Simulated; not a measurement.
Si2SbH7: several calculations on one system

### Relaxation

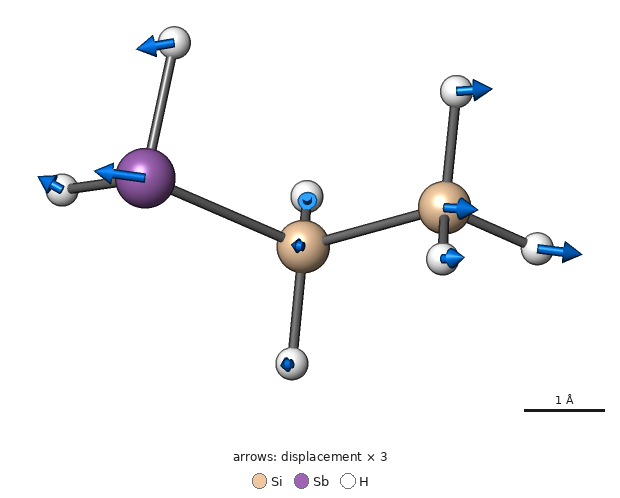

A relaxation of Si2SbH7. The starting structure is drawn; blue arrows show the displacements, 3 times their true length. The two geometries are superimposed by the best rigid fit.

Style: ball-and-stick. Shown from a free direction.

The run was meant to prepare an end point of a later path (torsion) calculation, from a guessed geometry; whether the relaxed structure still is that end point isn't judged here.

Method: RKS BLYP/def2-SVP. Settings: no spin polarisation; force threshold 0.015 eV/Å; at most 40 steps.

> What happened in the run?

The energy falls by 11.1 kcal/mol in 5 geometry steps. The largest force component goes from 2.1 to 0.0088 eV/Å. The largest move after the best rigid fit is that of the Sb atom, 0.22 Å. Largest moves by element: Sb 0.22 Å, H 0.19 Å, Si 0.16 Å. Some distances before and after: Si–Si 2.165 → 2.369 Å, Sb–Si 2.493 → 2.651 Å, H–Si 1.436 → 1.503 Å, H–Sb 1.787 → 1.743 Å. Among the angles between lasting bonds that change: Sb–Si–H 108.7° → 111.6°, H–Si–H 110.5° → 107.7°, Si–Si–Sb 108.7° → 111.5°. Cost: 9.7 s on 2 threads of Arm Neoverse V2, on a shared host, peak memory 0.14 GiB.

### Relaxation

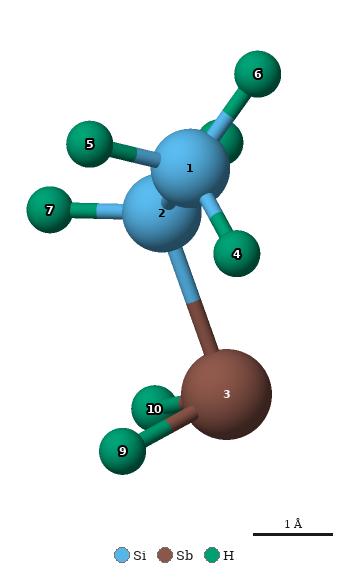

This is the input geometry for a relaxation of Si$_{2}$SbH$_{7}$. The picture is a ball-and-stick view, seen from a free direction.

The run was meant to prepare an end point of a later path (torsion) calculation, from a guessed geometry; whether the relaxed structure still is that end point isn't judged here.

All numbers below come from RKS BLYP/def2-SVP.

Input file:
```yaml
crystal:
  periodic: [false, false, false]
  atoms:
    - { symbol: Si, position_ang: [-1.472, 0.6322, -0.553] }
    - { symbol: Si, position_ang: [0.2844, -0.6305, -0.4617] }
    - { symbol: Sb, position_ang: [-0.16345, -2.71405, -1.75536] }
    - { symbol: H, position_ang: [-2.4865, 0.0207, -1.3652] }
    - { symbol: H, position_ang: [-1.1597, 1.9499, -1.211] }
    - { symbol: H, position_ang: [-2.0217, 0.938, 0.7944] }
    - { symbol: H, position_ang: [1.43095, 0.05318, -1.05529] }
    - { symbol: H, position_ang: [0.57769, -1.01434, 0.94535] }
    - { symbol: H, position_ang: [-0.07878, -1.87991, -3.33361] }
    - { symbol: H, position_ang: [1.56864, -3.12942, -1.83129] }
basis:
  gaussian: { orbitals: def2-SVP }
hamiltonian:
  xc: blyp
relax:
  f_tol: 0.015
  max_steps: 40
```

Run as
```bash
dft run input.yaml --threads 2 --pin off --max-ram 3072MiB --backend cpu --events-out ev --progress --plain --runs-dir out
```

> Where does the relaxation end?

Over 23 accepted moves (24 points after the start) the energy falls by 12.5 kcal/mol. The largest force component goes from 2.4 to 0.0082 eV/Å. The line search rejected the trial step at point 16 of the run, counted from 0. The forces were under the threshold at step 5 (counted from 0), but the run went on from there. The atom that moves furthest after the best rigid fit is H4 (1.11 Å). By element the largest moves are H 1.11 Å, Sb 0.44 Å, Si 0.18 Å. Among the contacts that change: Si1–Si2 2.165 → 2.370 Å, Si2–Sb3 2.493 → 2.651 Å, Si1–H4 1.436 → 1.503 Å, Sb3–H9 1.787 → 1.743 Å. Bond angles that change, for instance: Si1–Si2–Sb3 108.7° → 111.7°, H7–Si2–H8 110.5° → 107.7°, Si2–Sb3–H9 93.4° → 90.7°. Among other motions, groups turn about Si1–Si2 by about 60°. Cost: 36 s on 2 threads of Arm Neoverse V2, on a shared host, peak memory 0.14 GiB.

The structure at the end:

```xyz
10

Si   -1.5805    0.7385   -0.5308
Si    0.2288   -0.7851   -0.3887
Sb   -0.0002   -2.7451   -2.1594
H    -2.8819    0.0141   -0.3302
H    -1.6060    1.3903   -1.8839
H    -1.4670    1.8125    0.5141
H     1.5281   -0.0453   -0.5523
H     0.2307   -1.4144    0.9792
H     0.3288   -1.6348   -3.4620
H     1.6988   -3.1050   -2.0126
```

After the run, drawn alike:

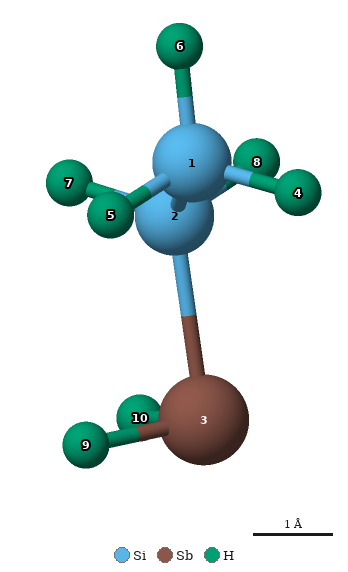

### Path

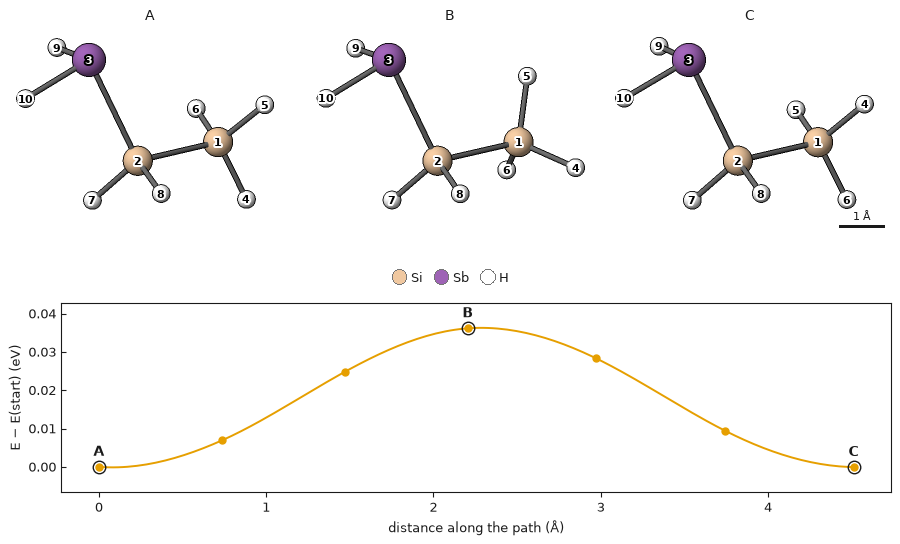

A search for the minimum-energy path of Si₂SbH₇ by the nudged elastic band. Images are numbered from 0 (start) to 6 (end). Frames A to C are images 0, 3, 6. A ball-and-stick model, seen at a tilt.

These are results of RKS BLYP/def2-SVP, not measurements. Set-up: 5 movable images; climbing image; force threshold 0.03 eV/Å; iteration limit 60; starting path through a guess of the saddle point.

> Read off the barrier and say what moves.

The two ends have the same energy, and the highest point, image 3, lies 0.036 eV above the start. The motion is a rotation about the Si1–Si2 bond by about 120°. No bond forms or breaks between the ends. The band converged in 27 iterations. The largest component of the band force went from 250 to 0.014 eV/Å. The climbing image converged on the top of the path. Its vibrational analysis gives one imaginary mode (83i cm⁻¹), as a transition state must have.
